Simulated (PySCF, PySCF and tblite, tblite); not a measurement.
# C5H7FSi: a path driven as rotation about a bond, and NMR exchange

How fast is rotation about a bond in C5H7FSi (`F[SiH2]C1C=CC=C1`), and when do the exchanging lines merge?

Computed with tblite 0.8.0 (tight binding) and PySCF 2.14.0 (DFT, with response routines of our own); each step states its level. Atoms count from 0 throughout.

### 1 The molecule as given

14 atoms, charge 0, multiplicity 1; geometry from: force field or distance geometry start.

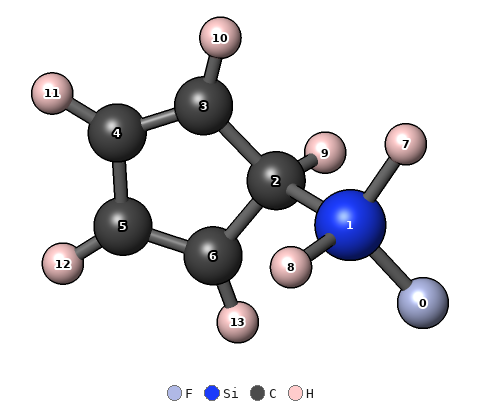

The starting geometry (fluorine light blue, silicon blue, carbon dark grey, hydrogen pink), atoms numbered.

### 2 GFN2-xTB relaxation, start minimum

The job: settings as JSON, then the geometry in Å.

```
{"job": {"xc": "GFN2-xTB", "basis": "xTB", "kind": "relax"}, "charge": 0, "multiplicity": 1}
F     -2.890400    -0.910200    -0.678000
Si    -2.031000     0.131800     0.178500
C     -0.258200    -0.540900     0.316300
C      0.691500     0.329700     1.105500
C      1.759500     0.635200     0.374300
C      1.623000     0.044200    -0.939800
C      0.477800    -0.637100    -1.007700
H     -2.630600     0.244200     1.544900
H     -2.070400     1.457700    -0.468700
H     -0.316300    -1.534300     0.775100
H      0.544200     0.616700     2.142200
H      2.605100     1.224200     0.682100
H      2.357200     0.139100    -1.713500
H      0.138100    -1.200700    -1.866300
```

Started as:

```bash
> OMP_NUM_THREADS=1 python ens_run.py task.json out
```

This one command runs the whole study; its stages follow in the order run.

What it wrote:

```text
step      E/eV     max force
  0    -564.79740    1.199
  1    -564.83770    0.587
  2    -564.85272    0.463
  3    -564.86394    0.394
  4    -564.87832    0.295
  5    -564.88422    0.218
  6    -564.88846    0.170
  7    -564.89135    0.195
  8    -564.89312    0.143
  9    -564.89402    0.066
 10    -564.89476    0.071
 11    -564.89563    0.133
 12    -564.89671    0.170
 13    -564.89794    0.151
 14    -564.89922    0.124
 15    -564.90058    0.122
 16    -564.90209    0.120
 17    -564.90382    0.115
 18    -564.90567    0.101
 19    -564.90742    0.106
 20    -564.90907    0.123
 21    -564.91086    0.141
 22    -564.91284    0.119
 23    -564.91480    0.122
 24    -564.91649    0.083
 25    -564.91789    0.081
 26    -564.91919    0.084
 27    -564.92047    0.111
 28    -564.92144    0.086
 29    -564.92194    0.038
 30    -564.92219    0.038
 31    -564.92242    0.052
 32    -564.92272    0.062
 33    -564.92303    0.041
 34    -564.92322    0.030
 35    -564.92332    0.027
 36    -564.92338    0.022
 37    -564.92346    0.023
 38    -564.92355    0.020
 39    -564.92362    0.018
 40    -564.92366    0.013
 41    -564.92369    0.012
 42    -564.92372    0.013
 43    -564.92374    0.013
 44    -564.92377    0.015
 45    -564.92379    0.012
 46    -564.92382    0.014
 47    -564.92386    0.014
 48    -564.92389    0.012
 49    -564.92391    0.013
 50    -564.92393    0.011
 51    -564.92395    0.011
 52    -564.92397    0.013
 53    -564.92400    0.013
 54    -564.92403    0.011
 55    -564.92404    0.009
 56    -564.92405    0.007
 57    -564.92406    0.007
 58    -564.92406    0.005
 59    -564.92407    0.005
 60    -564.92407    0.005
 61    -564.92408    0.005
 62    -564.92408    0.004
 63    -564.92408    0.004
 64    -564.92409    0.003
 65    -564.92409    0.003
 66    -564.92409    0.004
 67    -564.92409    0.003
```

Relaxing gained 0.127 eV and moved the atoms by 0.18 Å on average (rms).

### 3 Relaxed scan, rotation

The job: settings as JSON, then the geometry in Å.

```
{"job": {"xc": "GFN2-xTB", "basis": "xTB", "coordinate": [["t", [0, 1, 2, 3], 0.1111111111111111], ["t", [0, 1, 2, 6], 0.1111111111111111], ["t", [0, 1, 2, 9], 0.1111111111111111], ["t", [7, 1, 2, 3], 0.1111111111111111], ["t", [7, 1, 2, 6], 0.1111111111111111], ["t", [7, 1, 2, 9], 0.1111111111111111], ["t", [8, 1, 2, 3], 0.1111111111111111], ["t", [8, 1, 2, 6], 0.1111111111111111], ["t", [8, 1, 2, 9], 0.1111111111111111]], "kind": "drive"}, "charge": 0, "multiplicity": 1}
F     -2.811997    -0.767134    -0.711645
Si    -1.885309     0.205042     0.180937
C     -0.194585    -0.667648     0.380161
C      0.697970     0.224076     1.156850
C      1.667944     0.693318     0.351045
C      1.520883     0.108377    -0.953339
C      0.461105    -0.721425    -0.948373
H     -2.584229     0.305162     1.453730
H     -1.773774     1.441598    -0.570836
H     -0.366396    -1.643151     0.834313
H      0.542077     0.455711     2.194390
H      2.447671     1.384155     0.619019
H      2.179232     0.305591    -1.780852
H      0.098730    -1.324146    -1.760548
```

What it wrote:

```text
point  coordinate     E/eV
  0     -3.300     -564.91083
  1     11.700     -564.88420
  2     26.800     -564.86107
  3     42.000     -564.85506
  4     57.100     -564.86816
  5     72.200     -564.89268
  6     87.100     -564.91486
  7    101.900     -564.92122
```

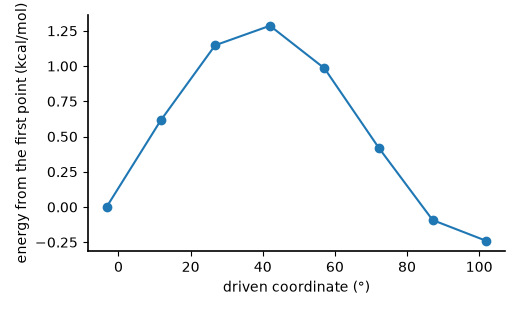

Energy along the scan.

### 4 Nudged elastic band, leg 1

The job: settings as JSON, then the geometry in Å.

```
{"job": {"xc": "GFN2-xTB", "basis": "xTB", "kind": "neb"}, "charge": 0, "multiplicity": 1}
F     -2.811997    -0.767134    -0.711645
Si    -1.885309     0.205042     0.180937
C     -0.194585    -0.667648     0.380161
C      0.697970     0.224076     1.156850
C      1.667944     0.693318     0.351045
C      1.520883     0.108377    -0.953339
C      0.461105    -0.721425    -0.948373
H     -2.584229     0.305162     1.453730
H     -1.773774     1.441598    -0.570836
H     -0.366396    -1.643151     0.834313
H      0.542077     0.455711     2.194390
H      2.447671     1.384155     0.619019
H      2.179232     0.305591    -1.780852
H      0.098730    -1.324146    -1.760548
```

What it wrote:

```text
image   E - E0 / eV
  0       0.0000
  1       0.0248
  2       0.0602
  3       0.0680
  4       0.0432
  5       0.0110
  6      -0.0000
```

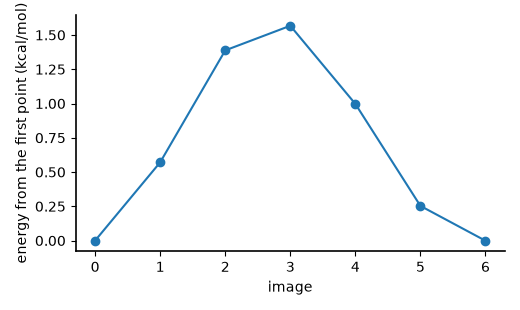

Energy along the band.

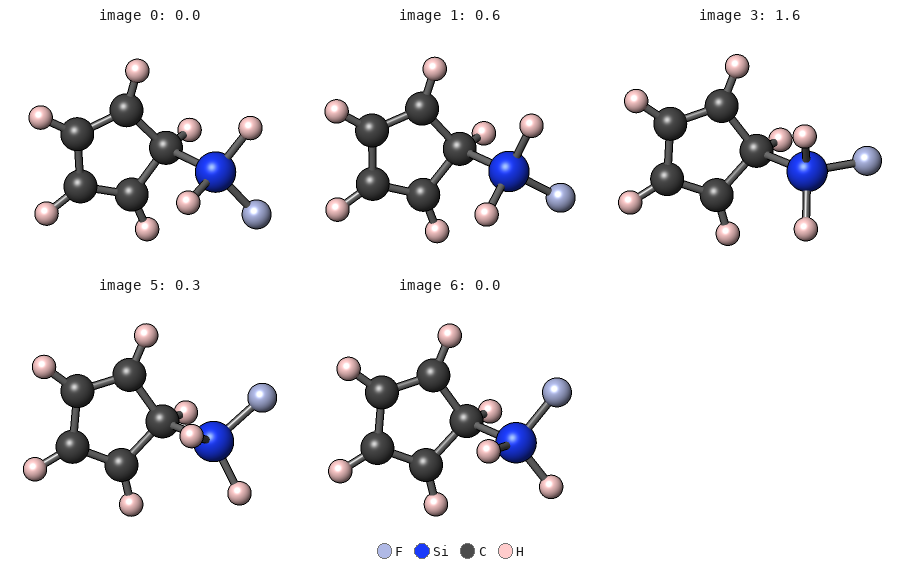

Images along the band, with energies in kcal/mol.

### 5 Saddle search, leg 1

The job: settings as JSON, then the geometry in Å.

```
{"job": {"xc": "GFN2-xTB", "basis": "xTB", "kind": "saddle"}, "charge": 0, "multiplicity": 1}
F     -3.014195    -0.891957     0.518889
Si    -1.915021     0.200670     0.066681
C     -0.213158    -0.683882     0.163738
C      0.650770     0.025604     1.140780
C      1.677458     0.603013     0.494325
C      1.607535     0.258353    -0.901712
C      0.534393    -0.523129    -1.109188
H     -2.053635     1.275464     1.034479
H     -2.288388     0.563727    -1.289043
H     -0.409885    -1.723773     0.428570
H      0.433106     0.070864     2.191823
H      2.446687     1.214674     0.930946
H      2.327743     0.577358    -1.634564
H      0.216589    -0.966986    -2.035725
```

What it wrote:

```text
step      E/eV     max force
  0    -564.85612   0.0341
  1    -564.85860   0.0638
  2    -564.85861   0.0714
  3    -564.85874   0.0073
  4    -564.85874   0.0017
lowest wavenumbers (cm-1): -56.0 105.4 184.7 197.2 430.8 497.7
```

Point group Cs; 1 imaginary mode, 56i cm⁻¹, carried by F0, Si1. Steps downhill from it reached both ends.

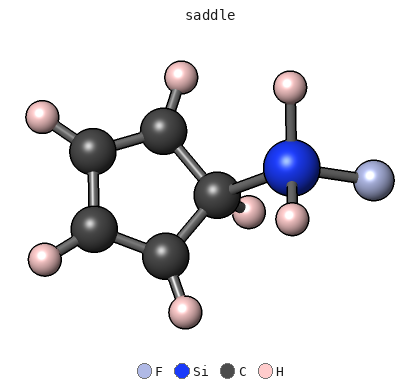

The saddle point.

### 6 Shieldings, start: PBE0/pcSseg-1

The job: settings as JSON, then the geometry in Å.

```
{"job": {"kind": "nmr", "xc": "PBE0", "basis": "pcSseg-1", "pop": false}, "charge": 0, "multiplicity": 1}
F     -2.811997    -0.767134    -0.711645
Si    -1.885309     0.205042     0.180937
C     -0.194585    -0.667648     0.380161
C      0.697970     0.224076     1.156850
C      1.667944     0.693318     0.351045
C      1.520883     0.108377    -0.953339
C      0.461105    -0.721425    -0.948373
H     -2.584229     0.305162     1.453730
H     -1.773774     1.441598    -0.570836
H     -0.366396    -1.643151     0.834313
H      0.542077     0.455711     2.194390
H      2.447671     1.384155     0.619019
H      2.179232     0.305591    -1.780852
H      0.098730    -1.324146    -1.760548
```

What it wrote:

```text
coarse grid: 12480 points
cycle   1  E = -583.4855606306  dE =  1.006e+00  |g| = 6.260e-01  |ddm| = 3.464e+00
cycle   2  E = -583.4197494458  dE =  6.581e-02  |g| = 9.060e-01  |ddm| = 1.296e+00
cycle   3  E = -583.5623700448  dE = -1.426e-01  |g| = 6.710e-02  |ddm| = 7.871e-01
cycle   4  E = -583.5629922219  dE = -6.222e-04  |g| = 3.924e-02  |ddm| = 8.684e-02
cycle   5  E = -583.5633404779  dE = -3.483e-04  |g| = 8.963e-03  |ddm| = 3.951e-02
cycle   6  E = -583.5633561252  dE = -1.565e-05  |g| = 4.104e-03  |ddm| = 1.113e-02
cycle   7  E = -583.5633604257  dE = -4.301e-06  |g| = 2.395e-04  |ddm| = 4.264e-03
final grid: 117176 points
cycle   8  E = -583.6092636668  dE = -2.898e-05  |g| = 6.710e-03  |ddm| = 3.050e-02
cycle   9  E = -583.6092584064  dE =  5.260e-06  |g| = 8.141e-03  |ddm| = 1.434e-02
cycle  10  E = -583.6092757384  dE = -1.733e-05  |g| = 4.390e-04  |ddm| = 7.978e-03
cycle  11  E = -583.6092757632  dE = -2.480e-08  |g| = 2.497e-04  |ddm| = 6.203e-04
cycle  12  E = -583.6092757770  dE = -1.375e-08  |g| = 5.802e-05  |ddm| = 2.590e-04
cycle  13  E = -583.6092757777  dE = -7.303e-10  |g| = 2.136e-05  |ddm| = 6.196e-05
converged SCF energy = -583.6092757777

GIAO shielding tensors (ppm)
atom      isotropic    diamagn.    paramagn.     s11        s22        s33       span
  0 F      377.000     467.996     -90.995    351.960    361.329    417.711     65.751
  1 Si     345.397     876.818    -531.421    296.904    338.310    400.978    104.075
  2 C      131.944     254.274    -122.329    106.500    139.326    150.007     43.507
  3 C       54.851     255.148    -200.297    -44.555     49.270    159.838    204.393
  4 C       44.495     252.944    -208.449    -56.408     38.725    151.167    207.575
  5 C       47.060     252.861    -205.801    -52.591     42.590    151.180    203.771
  6 C       44.856     254.315    -209.458    -61.000     37.031    158.538    219.537
  7 H       26.268      28.599      -2.331     21.756     25.330     31.717      9.961
  8 H       27.918      28.903      -0.984     23.988     27.163     32.604      8.616
  9 H       27.880      30.379      -2.499     23.868     25.868     33.904     10.036
 10 H       25.311      32.108      -6.797     23.383     25.675     26.875      3.492
 11 H       24.590      30.966      -6.376     23.010     23.558     27.202      4.192
 12 H       24.589      31.030      -6.441     22.867     23.808     27.092      4.226
 13 H       24.503      31.984      -7.481     22.617     24.110     26.781      4.164
```

It took 12 s on 1 thread of Arm Neoverse V2, shared host; peak memory 0.75 GiB.

In short: HOMO -6.70 eV, LUMO -0.67 eV; dipole 1.46 D.

### 7 Shieldings, saddle of leg 1: PBE0/pcSseg-1

The job: settings as JSON, then the geometry in Å.

```
{"job": {"kind": "nmr", "xc": "PBE0", "basis": "pcSseg-1", "pop": false}, "charge": 0, "multiplicity": 1}
F     -3.019372    -0.958378     0.428221
Si    -1.944480     0.193164     0.070264
C     -0.219974    -0.642296     0.177775
C      0.662885     0.064770     1.141542
C      1.710859     0.592315     0.487868
C      1.625272     0.236149    -0.904779
C      0.525062    -0.508756    -1.101026
H     -2.147220     1.210439     1.088147
H     -2.291017     0.609131    -1.278375
H     -0.397988    -1.683291     0.454933
H      0.448238     0.133611     2.192331
H      2.507920     1.176126     0.912968
H      2.350694     0.521729    -1.645774
H      0.189122    -0.944715    -2.024095
```

What it wrote:

```text
coarse grid: 12480 points
cycle   1  E = -583.4775663227  dE =  9.937e-01  |g| = 6.310e-01  |ddm| = 3.466e+00
cycle   2  E = -583.4132548213  dE =  6.431e-02  |g| = 9.107e-01  |ddm| = 1.234e+00
cycle   3  E = -583.5558295901  dE = -1.426e-01  |g| = 7.251e-02  |ddm| = 7.379e-01
cycle   4  E = -583.5566341723  dE = -8.046e-04  |g| = 3.745e-02  |ddm| = 8.785e-02
cycle   5  E = -583.5569400822  dE = -3.059e-04  |g| = 9.547e-03  |ddm| = 3.759e-02
cycle   6  E = -583.5569582427  dE = -1.816e-05  |g| = 4.341e-03  |ddm| = 1.221e-02
cycle   7  E = -583.5569630612  dE = -4.819e-06  |g| = 2.481e-04  |ddm| = 4.372e-03
final grid: 117176 points
cycle   8  E = -583.6029124511  dE = -3.044e-05  |g| = 6.375e-03  |ddm| = 3.287e-02
cycle   9  E = -583.6029082881  dE =  4.163e-06  |g| = 7.609e-03  |ddm| = 1.317e-02
cycle  10  E = -583.6029233129  dE = -1.502e-05  |g| = 3.703e-04  |ddm| = 7.083e-03
cycle  11  E = -583.6029233319  dE = -1.900e-08  |g| = 1.685e-04  |ddm| = 4.161e-04
cycle  12  E = -583.6029233361  dE = -4.198e-09  |g| = 5.067e-05  |ddm| = 1.455e-04
cycle  13  E = -583.6029233365  dE = -4.143e-10  |g| = 1.529e-05  |ddm| = 5.641e-05
converged SCF energy = -583.6029233365

GIAO shielding tensors (ppm)
atom      isotropic    diamagn.    paramagn.     s11        s22        s33       span
  0 F      383.436     466.593     -83.157    357.097    357.581    435.631     78.533
  1 Si     349.043     876.272    -527.229    317.159    329.457    400.514     83.355
  2 C      133.972     254.365    -120.393    122.748    126.570    152.598     29.850
  3 C       45.378     254.234    -208.856    -58.887     40.433    154.588    213.475
  4 C       48.390     253.025    -204.635    -51.458     47.352    149.275    200.732
  5 C       48.396     253.026    -204.630    -51.455     47.372    149.271    200.726
  6 C       45.356     254.227    -208.871    -58.931     40.410    154.589    213.520
  7 H       26.611      28.599      -1.988     22.352     26.194     31.287      8.934
  8 H       26.614      28.600      -1.985     22.359     26.196     31.288      8.929
  9 H       27.987      30.266      -2.278     24.574     25.571     33.817      9.243
 10 H       24.947      31.963      -7.016     23.265     24.628     26.949      3.684
 11 H       24.854      31.070      -6.216     23.282     23.888     27.393      4.111
 12 H       24.854      31.070      -6.216     23.282     23.889     27.393      4.111
 13 H       24.945      31.961      -7.016     23.265     24.623     26.947      3.682
```

It took 12 s on 1 thread of Arm Neoverse V2, shared host; peak memory 0.82 GiB.

This run: HOMO -6.58 eV, LUMO -0.69 eV; dipole 1.30 D.

### 8 The path in numbers

The job: settings as JSON, then the geometry in Å.

```
{"job": {"smiles": "F[SiH2]C1C=CC=C1", "charge": 0, "mult": 1, "motion": "rotation", "what": "single bond", "atoms": [1, 2], "drives": [{"terms": [["t", [0, 1, 2, 3], 0.1111111111111111], ["t", [0, 1, 2, 6], 0.1111111111111111], ["t", [0, 1, 2, 9], 0.1111111111111111], ["t", [7, 1, 2, 3], 0.1111111111111111], ["t", [7, 1, 2, 6], 0.1111111111111111], ["t", [7, 1, 2, 9], 0.1111111111111111], ["t", [8, 1, 2, 3], 0.1111111111111111], ["t", [8, 1, 2, 6], 0.1111111111111111], ["t", [8, 1, 2, 9], 0.1111111111111111]], "by": 120, "n": 8}], "study": "path", "level": {"kind": "nmr", "xc": "PBE0", "basis": "pcSseg-1"}, "fields": [80, 300, 500], "first": 4, "seed": 670, "kind": "path"}, "charge": 0, "multiplicity": 1}
F     -2.811997    -0.767134    -0.711645
Si    -1.885309     0.205042     0.180937
C     -0.194585    -0.667648     0.380161
C      0.697970     0.224076     1.156850
C      1.667944     0.693318     0.351045
C      1.520883     0.108377    -0.953339
C      0.461105    -0.721425    -0.948373
H     -2.584229     0.305162     1.453730
H     -1.773774     1.441598    -0.570836
H     -0.366396    -1.643151     0.834313
H      0.542077     0.455711     2.194390
H      2.447671     1.384155     0.619019
H      2.179232     0.305591    -1.780852
H      0.098730    -1.324146    -1.760548
```

What it wrote:

```text
stationary points (kcal/mol above the start)
  n  kind          group   xTB      DFT    lowest mode
  0  minimum      C1       0.00     0.00      58.3
  1  saddle       Cs       1.51     4.09     -56.0
  2  minimum      C1      -0.00     0.00      59.5

GFN2-xTB energies: T/K, barrier G, reaction G (kcal/mol), k forward, k back (1/s)
 150.00     1.65     0.00   1.22e+10   1.23e+10
 200.00     1.76     0.00   4.94e+10      5e+10
 250.00     1.88     0.01   1.18e+11   1.19e+11
 298.15     2.01     0.01   2.09e+11   2.11e+11
 350.00     2.15     0.01    3.3e+11   3.33e+11
 400.00     2.30     0.01   4.62e+11   4.66e+11
 500.00     2.61     0.01   7.55e+11    7.6e+11

PBE0/pcSseg-1 + D3(BJ) energies: T/K, barrier G, reaction G (kcal/mol), k forward, k back (1/s)
 150.00     4.24     0.01   2.08e+06   2.12e+06
 200.00     4.35     0.01   7.39e+07   7.49e+07
 250.00     4.47     0.01   6.46e+08   6.54e+08
 298.15     4.59     0.01   2.66e+09   2.69e+09
 350.00     4.74     0.01   8.02e+09    8.1e+09
 400.00     4.88     0.01   1.79e+10    1.8e+10
 500.00     5.19     0.01   5.59e+10   5.64e+10
```

Barriers by level (kcal/mol; entropies in cal/(mol K)). Zero-point and thermal terms come from xTB in every row. ΔG‡ leaves symmetry out; the rate counts one path; effective ΔG‡, where given, is the barrier that would give that rate by Eyring's equation alone:

```csv
level,ΔE‡,with zero-point,ΔH‡,ΔS‡,ΔG‡ (298 K),ΔE of reaction,k at 298 K (1/s),effective ΔG‡
GFN2-xTB,1.51,1.45,0.91,-3.7,2.01,0.00,2.1e+11,2.01
PBE0/pcSseg-1 + D3(BJ),4.09,4.03,3.50,-3.7,4.59,0.00,2.7e+09,4.59
```

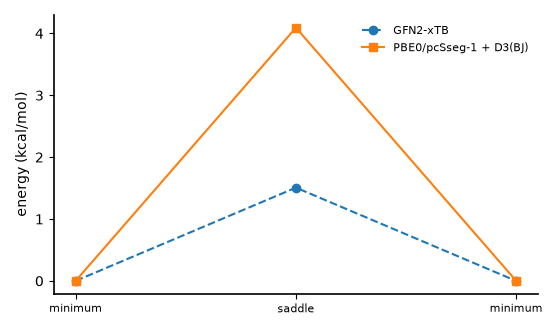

The xTB stationary points, at both levels.

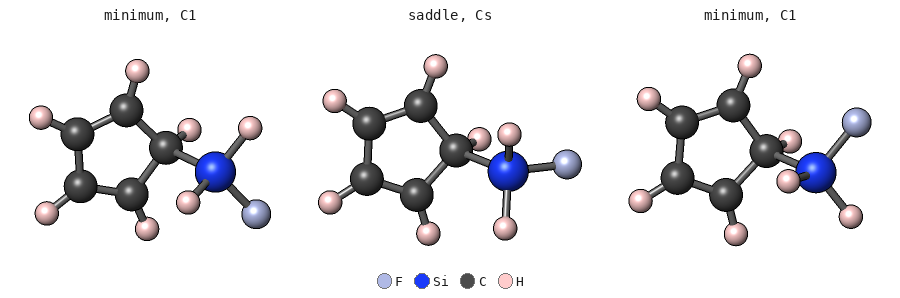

The stationary points in order.

Sites that the driver pairs across this motion, and where their lines would merge (no couplings; faster rotations or exchange between molecules can average them sooner):

```
nucleus  sites: shielding (ppm)  proton frequency (MHz)  spread (Hz)  coalescence (K)  lines at 298 K
    ¹³C      C3: 54.9; C6: 44.9                      80          201               94               1
    ¹³C      C3: 54.9; C6: 44.9                     300          754              100               1
    ¹³C      C3: 54.9; C6: 44.9                     500         1257              102               1
     ¹H    H7: 26.27; H8: 27.92                      80          132               92               1
     ¹H    H7: 26.27; H8: 27.92                     300          495               98               1
     ¹H    H7: 26.27; H8: 27.92                     500          825              100               1
     ¹H  H10: 25.31; H13: 24.50                      80           65               89               1
     ¹H  H10: 25.31; H13: 24.50                     300          243               95               1
     ¹H  H10: 25.31; H13: 24.50                     500          404               97               1
    ¹³C      C4: 44.5; C5: 47.1                      80           52               88               1
    ¹³C      C4: 44.5; C5: 47.1                     300          194               94               1
    ¹³C      C4: 44.5; C5: 47.1                     500          323               96               1
```

### 9 Nudged elastic band

The job: settings as JSON, then the geometry in Å.

```
{"job": {"images": 3, "climb": false, "steps": 60, "xc": "GFN2-xTB", "basis": "xTB", "kind": "neb"}, "charge": 0, "multiplicity": 1}
F     -2.811997    -0.767134    -0.711645
Si    -1.885309     0.205042     0.180937
C     -0.194585    -0.667648     0.380161
C      0.697970     0.224076     1.156850
C      1.667944     0.693318     0.351045
C      1.520883     0.108377    -0.953339
C      0.461105    -0.721425    -0.948373
H     -2.584229     0.305162     1.453730
H     -1.773774     1.441598    -0.570836
H     -0.366396    -1.643151     0.834313
H      0.542077     0.455711     2.194390
H      2.447671     1.384155     0.619019
H      2.179232     0.305591    -1.780852
H      0.098730    -1.324146    -1.760548
```

What it wrote:

```text
image   E - E0 / eV
  0       0.0000
  1       0.0689
  2      -0.0000
```

This input is unsound on purpose: too few images.

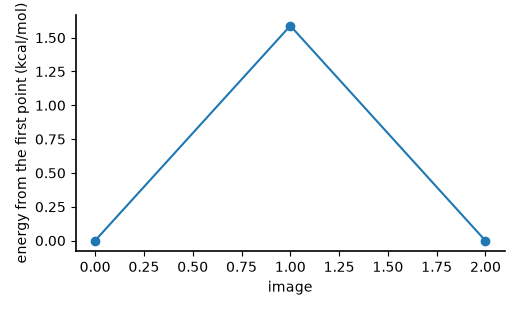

Energy along the band.

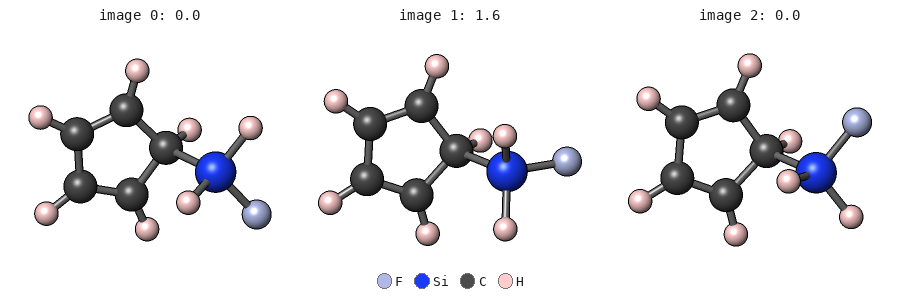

Images along the band, with energies in kcal/mol.

### 10 Results

| quantity | value |
| --- | --- |
| barrier (PBE0/pcSseg-1 + D3(BJ)) | ΔE‡ 4.1, ΔG‡(298 K) 4.6 kcal/mol |
| barrier (GFN2-xTB) | ΔE‡ 1.5 kcal/mol |
| rate at 298 K | 2.7e+09 s⁻¹ |
| end of the path | the start, renumbered or mirrored |
| coalescence of ¹³C C3 | 102 K at 500 MHz |

DFT puts the top 4.1 kcal/mol above the start (xTB: 1.5); the rate from the DFT barrier is 2.7e+09 s⁻¹ at 298 K. An error of 1.4 kcal/mol changes that rate tenfold. The ¹³C lines of C3 and its partners, 1257 Hz apart at 500 MHz, merge at 102 K, so by this path alone the exchange at 298 K is fast for them; other paths were not followed.
